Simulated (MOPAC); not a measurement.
# Run report: MgNH3 (charge +1), geometry relaxation

System: MgNH3, charge +1, multiplicity 2.
Method: PM6, unrestricted (MOPAC 23.2.5).

The geometry was optimised with PM6.

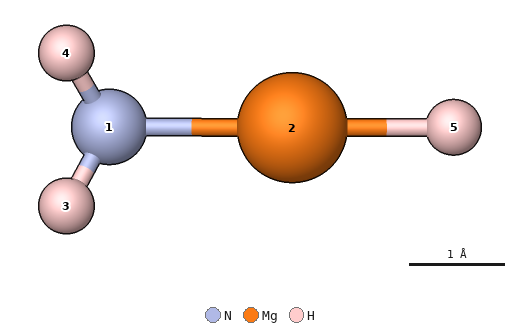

**Figure 1.** The structure as given in the input (ball-and-stick view, seen on its broad side; atoms are numbered from 1 in the order of the input). Sticks mark near contacts. Bond lengths as drawn: H–Mg 1.70 Å, H–N 1.00 Å and Mg–N 1.93 Å.

Summary

| quantity | value |
| --- | --- |
| outcome | converged |
| total energy | −8.646073 hartree |
| dispersion energy | 0.000000 hartree |
| heat of formation | 199.47 kcal/mol |
| basis functions | 11 |
| largest force | 0.001 eV/Å |
| ⟨S²⟩ | 0.765 |
| hardware | 1 thread of Arm Neoverse N1, 16 GiB of memory available, shared host |
| peak memory | 0.08 GiB |

MOPAC's energies along a path are heats of formation.

Input file (input.mop)
```
PM6 CHARGE=1 UHF DOUBLET CYCLES=300 GNORM=0.05 DISP AUX(PRECISION=6) THREADS=1
PM6 optimise

N -0.303888 1 -0.833617 1 0.232031 1
Mg 0.275196 1 0.962924 1 -0.165645 1
H -0.700766 1 -1.335782 1 -0.539987 1
H 0.392736 1 -1.426735 1 0.642771 1
H 0.680858 1 2.593466 1 -0.416101 1
```

Command:
```bash
mopac input.mop
```

What the program printed
```
MOPAC v23.2.5
PM6 CALCULATION RESULTS

 *  PM6        - The PM6 Hamiltonian to be used
 *  DOUBLET    - SPIN STATE DEFINED AS A DOUBLET
 *  UHF        - UNRESTRICTED HARTREE-FOCK CALCULATION
 *
 *
 *
 *                 CHARGE ON SYSTEM = +1
 *
 *
 *
 *  THREADS=1  - MULTI-THREADING NOT USED
 *  CYCLES=    - DO A MAXIMUM OF 300 STEPS
 *  GNORM      - EXIT WHEN GRADIENT NORM DROPS BELOW 0.050
 *  AUX        - OUTPUT AUXILIARY INFORMATION
 *  DISP       - PRINT DISPERSION AND HYDROGEN BOND ENERGIES
PM6 CHARGE=1 UHF DOUBLET CYCLES=300 GNORM=0.05 DISP AUX(PRECISION=6) THREADS=1
 PM6 optimise

   ATOM   CHEMICAL          X               Y               Z
  NUMBER   SYMBOL      (ANGSTROMS)     (ANGSTROMS)     (ANGSTROMS)

     1       N         -0.30388800  *  -0.83361700  *   0.23203100  *
     2      Mg          0.27519600  *   0.96292400  *  -0.16564500  *
     3       H         -0.70076600  *  -1.33578200  *  -0.53998700  *
     4       H          0.39273600  *  -1.42673500  *   0.64277100  *
     5       H          0.68085800  *   2.59346600  *  -0.41610100  *

          CARTESIAN COORDINATES

    NO.       ATOM           X           Y           Z

     1         N         -0.3039     -0.8336      0.2320
     2        Mg          0.2752      0.9629     -0.1656
     3         H         -0.7008     -1.3358     -0.5400
     4         H          0.3927     -1.4267      0.6428
     5         H          0.6809      2.5935     -0.4161

           Empirical Formula: H3 N Mg  =     5 atoms

      MOLECULAR POINT GROUP   :   Cs

 DOUBLET STATE CALCULATION

          UHF CALCULATION, NO. OF ALPHA ELECTRONS =    5
                           NO. OF BETA  ELECTRONS =    4

          Geometry optimization using EF

          DIAGONAL MATRIX USED AS START HESSIAN
```

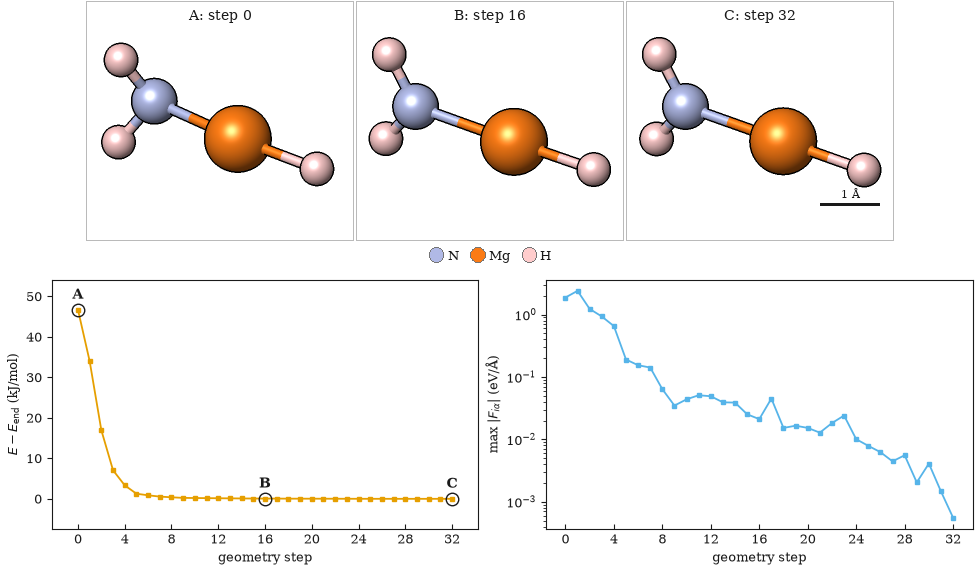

**Figure 2.** Frames of the relaxation (ball-and-stick view, seen at a tilt) above the curves, on which the letters mark them (steps are counted from 0).

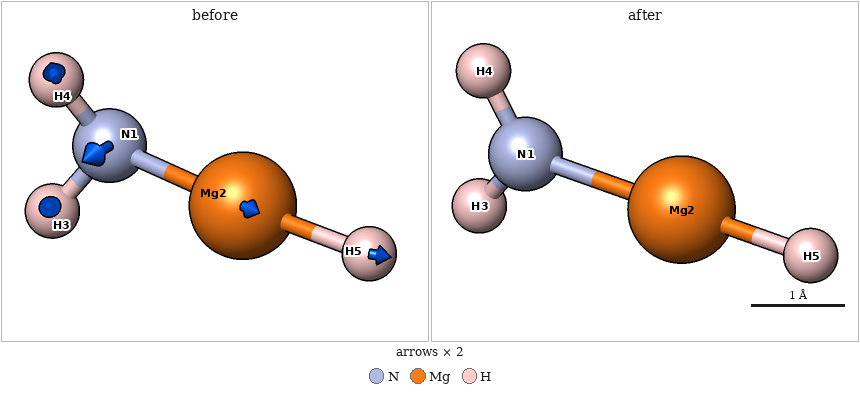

**Figure 3.** Before (left) and after (right) the relaxation, at one scale (ball-and-stick view, seen at a tilt). The blue arrows give the displacements, magnified 2 times. Over 32 geometry steps the energy falls by 46.7 kJ/mol. The largest force component goes from 1.9 to 0.00055 eV/Å. N1 moves most after the best rigid fit: 0.25 Å. Largest moves by element: N 0.25 Å, H 0.16 Å, Mg 0.12 Å. Distances before and after: N1–Mg2 1.929 → 2.052 Å, N1–H3 1.003 → 1.011 Å. Among the angles that change: Mg2–N1–H3 115.2° → 124.8°, N1–Mg2–H5 174.9° → 180.0°, H3–N1–H4 107.1° → 110.4°. (Atoms are counted from 1 in the order of the input.)

```
 CYCLE:     1 TIME:   0.004 TIME LEFT:  2.00D  GRAD.:    67.549 HEAT:  210.6305
 CYCLE:     2 TIME:   0.000 TIME LEFT:  2.00D  GRAD.:    88.098 HEAT:  207.5953
 CYCLE:     3 TIME:   0.004 TIME LEFT:  2.00D  GRAD.:    61.945 HEAT:  203.5167
 CYCLE:     4 TIME:   0.000 TIME LEFT:  2.00D  GRAD.:    46.602 HEAT:  201.1559
 CYCLE:     5 TIME:   0.004 TIME LEFT:  2.00D  GRAD.:    27.892 HEAT:  200.2661
 CYCLE:     6 TIME:   0.000 TIME LEFT:  2.00D  GRAD.:     6.432 HEAT:  199.7711
 CYCLE:     7 TIME:   0.004 TIME LEFT:  2.00D  GRAD.:     5.717 HEAT:  199.6770
 CYCLE:     8 TIME:   0.000 TIME LEFT:  2.00D  GRAD.:     6.710 HEAT:  199.6005
 CYCLE:     9 TIME:   0.004 TIME LEFT:  2.00D  GRAD.:     3.725 HEAT:  199.5592
 CYCLE:    10 TIME:   0.000 TIME LEFT:  2.00D  GRAD.:     1.893 HEAT:  199.5243
 CYCLE:    11 TIME:   0.004 TIME LEFT:  2.00D  GRAD.:     1.650 HEAT:  199.5167
 CYCLE:    12 TIME:   0.000 TIME LEFT:  2.00D  GRAD.:     1.716 HEAT:  199.5099
 CYCLE:    13 TIME:   0.004 TIME LEFT:  2.00D  GRAD.:     1.720 HEAT:  199.5029
 CYCLE:    14 TIME:   0.004 TIME LEFT:  2.00D  GRAD.:     1.634 HEAT:  199.4958
 CYCLE:    15 TIME:   0.000 TIME LEFT:  2.00D  GRAD.:     1.543 HEAT:  199.4906
 CYCLE:    16 TIME:   0.004 TIME LEFT:  2.00D  GRAD.:     1.429 HEAT:  199.4865
 CYCLE:    17 TIME:   0.000 TIME LEFT:  2.00D  GRAD.:     1.073 HEAT:  199.4828
 CYCLE:    18 TIME:   0.000 TIME LEFT:  2.00D  GRAD.:     1.619 HEAT:  199.4831
 CYCLE:    19 TIME:   0.004 TIME LEFT:  2.00D  GRAD.:     0.696 HEAT:  199.4780
 CYCLE:    20 TIME:   0.000 TIME LEFT:  2.00D  GRAD.:     0.560 HEAT:  199.4773
 CYCLE:    21 TIME:   0.004 TIME LEFT:  2.00D  GRAD.:     0.510 HEAT:  199.4768
 CYCLE:    22 TIME:   0.000 TIME LEFT:  2.00D  GRAD.:     0.598 HEAT:  199.4756
 CYCLE:    23 TIME:   0.004 TIME LEFT:  2.00D  GRAD.:     0.726 HEAT:  199.4742
 CYCLE:    24 TIME:   0.000 TIME LEFT:  2.00D  GRAD.:     0.867 HEAT:  199.4718
 CYCLE:    25 TIME:   0.004 TIME LEFT:  2.00D  GRAD.:     0.517 HEAT:  199.4710
 CYCLE:    26 TIME:   0.004 TIME LEFT:  2.00D  GRAD.:     0.298 HEAT:  199.4689
 CYCLE:    27 TIME:   0.000 TIME LEFT:  2.00D  GRAD.:     0.291 HEAT:  199.4700
 CYCLE:    28 TIME:   0.000 TIME LEFT:  2.00D  GRAD.:     0.166 HEAT:  199.4686
 CYCLE:    29 TIME:   0.008 TIME LEFT:  2.00D  GRAD.:     0.197 HEAT:  199.4692
 CYCLE:    30 TIME:   0.000 TIME LEFT:  2.00D  GRAD.:     0.076 HEAT:  199.4686
 CYCLE:    31 TIME:   0.004 TIME LEFT:  2.00D  GRAD.:     0.178 HEAT:  199.4686
 CYCLE:    32 TIME:   0.004 TIME LEFT:  2.00D  GRAD.:     0.059 HEAT:  199.4685
 CYCLE:    33 TIME:   0.000 TIME LEFT:  2.00D  GRAD.:     0.024 HEAT:  199.4685

     GRADIENT =  0.02412 IS LESS THAN CUTOFF =  0.05000

 -------------------------------------------------------------------------------
 PM6 CHARGE=1 UHF DOUBLET CYCLES=300 GNORM=0.05 DISP AUX(PRECISION=6) THREADS=1
 PM6 optimise

     GEOMETRY OPTIMISED USING EIGENVECTOR FOLLOWING (EF).
     SCF FIELD WAS ACHIEVED

                              PM6 CALCULATION

          FINAL HEAT OF FORMATION =        199.46852 KCAL/MOL =     834.57630 KJ/MOL

          TOTAL ENERGY            =      -5425.49258 KCAL/MOL = ELECTRONIC ENERGY + CORE-CORE REPULSION
          ENERGY OF ATOMS         =       5624.96110 KCAL/MOL
                              SUM =        199.46852 KCAL/MOL
          DISPERSION ENERGY       =          0.00000 KCAL/MOL
                              SUM =        199.46852 KCAL/MOL = FINAL HEAT OF FORMATION

          TOTAL ENERGY            =       -235.27163 EV
          ELECTRONIC ENERGY       =       -468.16578 EV
          CORE-CORE REPULSION     =        232.89415 EV
          COSMO AREA              =         80.04 SQUARE ANGSTROMS
          COSMO VOLUME            =         59.16 CUBIC ANGSTROMS

          GRADIENT NORM           =          0.02412          =       0.01079 PER ATOM
          IONIZATION POTENTIAL    =         15.921053 EV
          ALPHA SOMO LUMO (EV)    =        -16.038 -5.047
          BETA  SOMO LUMO (EV)    =        -15.921 -6.648
          NO. OF ALPHA ELECTRONS  =          5
          NO. OF BETA  ELECTRONS  =          4
          MOLECULAR WEIGHT        =         41.3354         POINT GROUP:  C2v

          MOLECULAR DIMENSIONS (Angstroms)

            Atom       Atom       Distance
            H     5    H     3     4.40339
            H     4    H     3     1.63112
           Mg     2    N     1     0.00015

          SCF CALCULATIONS        =         34

          WALL-CLOCK TIME         =      0.082 SECONDS
          COMPUTATION TIME        =      0.051 SECONDS

   ATOM   CHEMICAL          X               Y               Z
  NUMBER   SYMBOL      (ANGSTROMS)     (ANGSTROMS)     (ANGSTROMS)

     1       N         -0.21037705  *  -0.91934316  *   0.13893191  *
     2      Mg          0.28193627  *   1.04883903  *  -0.16537972  *
     3       H         -0.92628128  *  -1.42087587  *  -0.37000476  *
     4       H          0.22834879  *  -1.52575808  *   0.81935171  *
     5       H          0.68906594  *   2.67525905  *  -0.41690661  *

                             CARTESIAN COORDINATES

   1    N       -0.210377048    -0.919343164     0.138931913
   2   Mg        0.281936275     1.048839030    -0.165379721
   3    H       -0.926281283    -1.420875872    -0.370004755
   4    H        0.228348794    -1.525758081     0.819351709
   5    H        0.689065938     2.675259048    -0.416906607

           Empirical Formula: H3 N Mg  =     5 atoms

      MOLECULAR POINT GROUP   :   C2v

          ALPHA EIGENVALUES
 -36.59668 -23.56880 -21.13224 -19.37326 -16.03832  -5.04654  -3.26571  -3.21607
  -1.88832  -1.15123  -0.05425

           BETA EIGENVALUES
 -34.29553 -22.87254 -20.13672 -15.92105  -6.64752  -4.54341  -3.17439  -3.02724
  -1.85450  -0.69265   0.38526

              NET ATOMIC CHARGES AND DIPOLE CONTRIBUTIONS

  ATOM NO.   TYPE          CHARGE      No. of ELECS.   s-Pop       p-Pop
    1          N          -0.213544        5.2135     1.60468     3.60886
    2         Mg           0.606133        1.3939     1.08778     0.30608
    3          H           0.251244        0.7488     0.74876
    4          H           0.251259        0.7487     0.74874
    5          H           0.104908        0.8951     0.89509
 DIPOLE           X         Y         Z       TOTAL
 POINT-CHG.     0.089     0.354    -0.055     0.369
 HYBRID        -0.555    -2.217     0.343     2.311
 SUM           -0.466    -1.862     0.288     1.941

          ATOMIC ORBITAL ELECTRON POPULATIONS

     Atom    s        px        py        pz
    1  N   1.60468   1.12787   1.36053   1.12046
    2 Mg   1.08778   0.02041   0.27580   0.00987
    3  H   0.74876
    4  H   0.74874
    5  H   0.89509

                    (SZ)    =    0.500000
                    (S**2)  =    0.765401

          ATOMIC ORBITAL SPIN POPULATIONS

    Atom   Total    s     px     py     pz
         Atomic
    1  N  1.1606  0.055  0.488  0.124  0.494
    2 Mg -0.0220  0.021 -0.001 -0.042  0.001
    3  H -0.0520 -0.052
    4  H -0.0520 -0.052
    5  H -0.0345 -0.034

 *                    *
 * JOB ENDED NORMALLY *
 *                    *

 TOTAL JOB TIME:             0.09 SECONDS

 == MOPAC DONE ==
```

Trajectory as extended XYZ (Å, eV, eV/Å), 19 of the 33 frames kept, from step=0 to step=32
```
5
Properties=species:S:1:pos:R:3:forces:R:3 step=0 energy=9.13381
N    -0.3039   -0.8336    0.2320    1.0425  -0.8719  -1.0308
Mg    0.2752    0.9629   -0.1656    0.0425   1.8743   0.1046
H    -0.7008   -1.3358   -0.5400   -0.9133  -0.4668   0.1268
H     0.3927   -1.4267    0.6428   -0.2360  -0.5234   0.8597
H     0.6809    2.5935   -0.4161    0.0642  -0.0124  -0.0603
5
Properties=species:S:1:pos:R:3:forces:R:3 step=2 energy=8.82532
N    -0.2657   -0.9116    0.1886    0.8125  -0.3320  -0.7775
Mg    0.2780    1.0589   -0.1491   -0.5485  -1.2312   0.4224
H    -0.8513   -1.4190   -0.5149    0.3514   0.1452   1.0050
H     0.3515   -1.5282    0.7665   -0.9636   0.2534  -0.3938
H     0.7167    2.5975   -0.4842    0.3482   1.1646  -0.2561
5
Properties=species:S:1:pos:R:3:forces:R:3 step=4 energy=8.68436
N    -0.2344   -0.9270    0.1463    0.0102   0.6531  -0.5393
Mg    0.2707    1.0592   -0.1226   -0.0140   0.2870  -0.1307
H    -0.8805   -1.4492   -0.4309   -0.0202  -0.0456   0.1352
H     0.2725   -1.5007    0.7696    0.1328  -0.5333   0.4047
H     0.7441    2.6563   -0.5438   -0.1088  -0.3611   0.1302
5
Properties=species:S:1:pos:R:3:forces:R:3 step=5 energy=8.66290
N    -0.2293   -0.9193    0.1377    0.1904   0.0197  -0.0642
Mg    0.2691    1.0617   -0.1250   -0.0799  -0.0201  -0.0622
H    -0.8868   -1.4573   -0.4150    0.0033   0.0762   0.0734
H     0.2682   -1.5176    0.7856   -0.0996  -0.0481   0.0094
H     0.7432    2.6402   -0.5318   -0.0142  -0.0277   0.0435
5
Properties=species:S:1:pos:R:3:forces:R:3 step=7 energy=8.65550
N    -0.2082   -0.9194    0.1270   -0.0392  -0.1415   0.1357
Mg    0.2621    1.0620   -0.1336   -0.0107  -0.1132  -0.0611
H    -0.9073   -1.4469   -0.3822    0.0158   0.1036  -0.0573
H     0.2375   -1.5270    0.8060    0.0283   0.0626  -0.0310
H     0.7505    2.6381   -0.5031    0.0058   0.0885   0.0138
5
Properties=species:S:1:pos:R:3:forces:R:3 step=9 energy=8.65219
N    -0.2078   -0.9187    0.1360    0.0146   0.0212   0.0107
Mg    0.2608    1.0559   -0.1439    0.0333   0.0040  -0.0348
H    -0.9056   -1.4255   -0.3898   -0.0311  -0.0236  -0.0123
H     0.2423   -1.5271    0.8057   -0.0019  -0.0238   0.0194
H     0.7485    2.6442   -0.4779   -0.0149   0.0222   0.0170
5
Properties=species:S:1:pos:R:3:forces:R:3 step=11 energy=8.65157
N    -0.2051   -0.9194    0.1392   -0.0272   0.0045  -0.0166
Mg    0.2606    1.0548   -0.1526    0.0509   0.0114  -0.0107
H    -0.9101   -1.4193   -0.3866    0.0045  -0.0243   0.0196
H     0.2393   -1.5317    0.8106   -0.0075   0.0020  -0.0035
H     0.7471    2.6505   -0.4555   -0.0207   0.0065   0.0112
5
Properties=species:S:1:pos:R:3:forces:R:3 step=12 energy=8.65127
N    -0.2049   -0.9199    0.1402   -0.0356  -0.0094  -0.0159
Mg    0.2616    1.0550   -0.1572    0.0491  -0.0019   0.0010
H    -0.9120   -1.4206   -0.3824    0.0076  -0.0142   0.0149
H     0.2372   -1.5335    0.8127   -0.0001   0.0225  -0.0071
H     0.7450    2.6549   -0.4431   -0.0209   0.0031   0.0072
5
Properties=species:S:1:pos:R:3:forces:R:3 step=14 energy=8.65073
N    -0.2082   -0.9207    0.1413    0.0002  -0.0153  -0.0153
Mg    0.2661    1.0551   -0.1642    0.0264  -0.0265   0.0131
H    -0.9136   -1.4299   -0.3743   -0.0170   0.0090  -0.0066
H     0.2371   -1.5312    0.8146    0.0091   0.0388   0.0072
H     0.7372    2.6638   -0.4222   -0.0187  -0.0060   0.0017
5
Properties=species:S:1:pos:R:3:forces:R:3 step=16 energy=8.65039
N    -0.2102   -0.9201    0.1404    0.0210   0.0031  -0.0117
Mg    0.2688    1.0534   -0.1657    0.0149  -0.0146   0.0083
H    -0.9150   -1.4326   -0.3719   -0.0211   0.0068  -0.0082
H     0.2393   -1.5243    0.8158    0.0003   0.0107   0.0117
H     0.7310    2.6658   -0.4156   -0.0151  -0.0060   0.0000
5
Properties=species:S:1:pos:R:3:forces:R:3 step=18 energy=8.65019
N    -0.2102   -0.9193    0.1390    0.0137   0.0032  -0.0058
Mg    0.2707    1.0511   -0.1673    0.0152   0.0026   0.0002
H    -0.9187   -1.4318   -0.3690   -0.0060   0.0047   0.0042
H     0.2394   -1.5179    0.8193   -0.0112  -0.0095   0.0032
H     0.7246    2.6670   -0.4083   -0.0117  -0.0010  -0.0018
5
Properties=species:S:1:pos:R:3:forces:R:3 step=20 energy=8.65013
N    -0.2094   -0.9195    0.1386   -0.0016   0.0012   0.0041
Mg    0.2715    1.0509   -0.1688    0.0152  -0.0019   0.0029
H    -0.9207   -1.4310   -0.3670    0.0020   0.0045   0.0004
H     0.2374   -1.5179    0.8212   -0.0054  -0.0058  -0.0036
H     0.7220    2.6683   -0.4040   -0.0103   0.0020  -0.0038
5
Properties=species:S:1:pos:R:3:forces:R:3 step=21 energy=8.65008
N    -0.2092   -0.9196    0.1383   -0.0056  -0.0025   0.0118
Mg    0.2730    1.0505   -0.1697    0.0128  -0.0060   0.0034
H    -0.9224   -1.4304   -0.3654    0.0051   0.0064  -0.0019
H     0.2357   -1.5177    0.8225   -0.0042  -0.0029  -0.0084
H     0.7175    2.6699   -0.4012   -0.0081   0.0050  -0.0049
5
Properties=species:S:1:pos:R:3:forces:R:3 step=23 energy=8.64992
N    -0.2094   -0.9198    0.1381   -0.0117  -0.0048   0.0241
Mg    0.2802    1.0490   -0.1704    0.0032  -0.0116   0.0053
H    -0.9277   -1.4253   -0.3637    0.0072   0.0098  -0.0109
H     0.2284   -1.5211    0.8243    0.0027   0.0016  -0.0130
H     0.6954    2.6762   -0.4005   -0.0013   0.0050  -0.0055
5
Properties=species:S:1:pos:R:3:forces:R:3 step=25 energy=8.64979
N    -0.2102   -0.9195    0.1390   -0.0044  -0.0001  -0.0006
Mg    0.2837    1.0486   -0.1654   -0.0027  -0.0079   0.0009
H    -0.9275   -1.4189   -0.3700    0.0001  -0.0018  -0.0001
H     0.2260   -1.5274    0.8197    0.0041   0.0051   0.0005
H     0.6834    2.6765   -0.4175    0.0030   0.0047  -0.0007
5
Properties=species:S:1:pos:R:3:forces:R:3 step=27 energy=8.64978
N    -0.2104   -0.9193    0.1388    0.0004   0.0011   0.0044
Mg    0.2815    1.0488   -0.1660    0.0000  -0.0004   0.0005
H    -0.9263   -1.4219   -0.3691    0.0006   0.0019  -0.0020
H     0.2289   -1.5244    0.8199   -0.0010  -0.0038  -0.0019
H     0.6905    2.6751   -0.4144    0.0000   0.0013  -0.0010
5
Properties=species:S:1:pos:R:3:forces:R:3 step=28 energy=8.64980
N    -0.2103   -0.9195    0.1393   -0.0024  -0.0025   0.0007
Mg    0.2842    1.0487   -0.1645   -0.0017  -0.0013   0.0014
H    -0.9273   -1.4178   -0.3712   -0.0004   0.0006  -0.0018
H     0.2254   -1.5291    0.8188    0.0027   0.0056  -0.0013
H     0.6816    2.6769   -0.4207    0.0018  -0.0024   0.0011
5
Properties=species:S:1:pos:R:3:forces:R:3 step=30 energy=8.64978
N    -0.2104   -0.9193    0.1388    0.0033   0.0001   0.0030
Mg    0.2813    1.0489   -0.1657    0.0010   0.0009  -0.0004
H    -0.9260   -1.4219   -0.3695   -0.0006   0.0030  -0.0009
H     0.2292   -1.5246    0.8196   -0.0029  -0.0041  -0.0010
H     0.6911    2.6749   -0.4154   -0.0008   0.0002  -0.0007
5
Properties=species:S:1:pos:R:3:forces:R:3 step=32 energy=8.64977
N    -0.2104   -0.9193    0.1389    0.0003   0.0000   0.0006
Mg    0.2819    1.0488   -0.1654    0.0001  -0.0001  -0.0001
H    -0.9263   -1.4209   -0.3700   -0.0002   0.0005  -0.0001
H     0.2283   -1.5258    0.8194   -0.0002  -0.0004  -0.0003
H     0.6891    2.6753   -0.4169    0.0001   0.0000  -0.0001
```
